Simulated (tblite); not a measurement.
# Frequency calculation of H2O

The run: frequency calculation of H2O (water). Method and program: GFN2-xTB harmonic vibrations, gas phase (tblite 0.8.0).

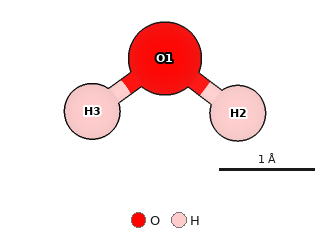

Fig. 1: The structure (ball-and-stick view, seen on its broad side; atoms are numbered from 1 in the order of the input). Bond lengths as drawn: H–O 0.96 Å.

## Input file
```
{"job": {"kind": "ir", "xc": "GFN2-xTB", "basis": "xTB"}, "charge": 0, "multiplicity": 1}
O      0.010365     0.377659    -0.005300
H     -0.765734    -0.185763    -0.022359
H      0.778330    -0.196972     0.002552
```

The first line tells a small driver script what to run in tblite; the rest is the geometry in Å.

Run on 1 CPU thread, shared host.

Launched with:
```bash
OMP_NUM_THREADS=1 python <driver script> task.json out
```

## What the program printed
```
mode    cm-1     km/mol
  1    1539.4    133.26
  2    3643.6      6.77
  3    3651.9     16.45
ZPE 52.844  H(298)-E 62.771  G(298)-E 6.537 kJ/mol  S 188.61 J/(mol K)
```

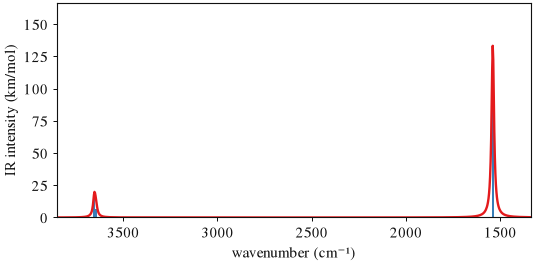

Fig. 2: Harmonic infrared spectrum, unscaled: sticks (degenerate modes added up, dark ones marked on the axis) with a Lorentzian envelope of 16 cm⁻¹ full width, scaled to the tallest stick. 3 modes from 1539 to 3652 cm⁻¹, none imaginary. The strongest line is at 1539 cm⁻¹ (133 km/mol). All modes, in cm⁻¹ (km/mol): 1539 (133), 3644 (6.8), 3652 (16.4).

## Summary

- outcome: converged
- total energy: −137.9765 eV
- zero-point energy: 12.6300 kcal/mol
- peak memory: 0.19 GiB

Time and hardware: the GFN2-xTB harmonic vibrations run behind this (3 atoms in its input) needed 0.08 s (wall time) on one thread of Intel Xeon at 2.8 GHz. The machine was shared with other jobs, which can slow a run.
